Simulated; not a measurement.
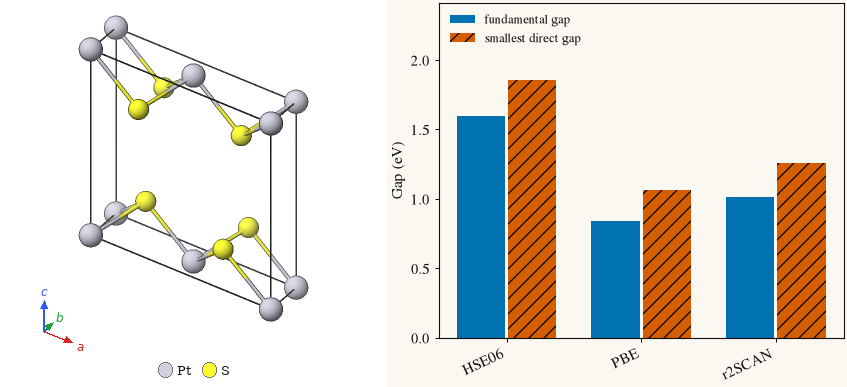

Gaps of PtS$_{2}$, space group C2/m (No. 12), 3 atoms in the cell, CdCl2 (3R octahedral) bulk type, uniaxial (x) strain +4.7%, at several levels of theory on one cell (plane waves and PAW; edges over the mesh and the special points).

**How does the gap depend on the level, and does its kind change?**

In rising order: PBE 0.84 eV, r2SCAN 1.01 eV and HSE06 1.59 eV. It is indirect at every level.

Cost: 3 timed runs behind this (inputs of 3 atoms) needed 3 to 89 s of wall time each, on 4 threads (processor not recorded). The program was a development build.
